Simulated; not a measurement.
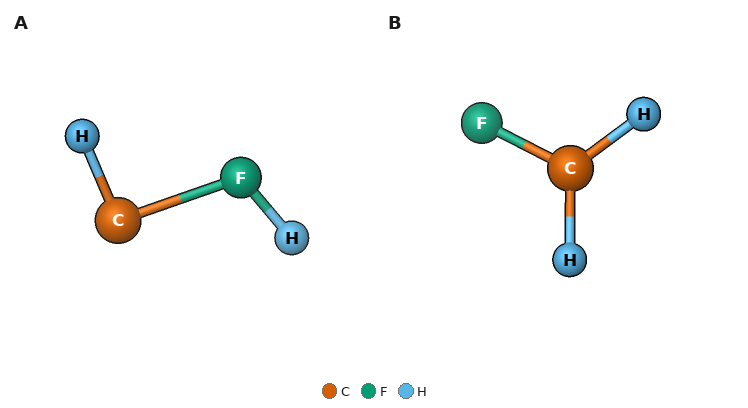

2 stationary structures of one formula. The species has charge +1 and is a spin singlet. Geometries: PBE0-D4/def2-TZVP. Electronic energies: RHF-CCSD(T) (frozen core)/def2-TZVPP, without zero-point energy. No frequency run is at hand to confirm each as a minimum.

### Rank them by energy, lowest first.

B is lowest (C2v); A lies 86.0 kcal/mol above it (Cs).

Time and hardware: of two timed runs behind this (CCSD(T)/def2-TZVPP), the shorter took 0.95 s of wall time and the longer 1.4 s, on 2 threads of Arm Neoverse V2. Shared hosts; development build.
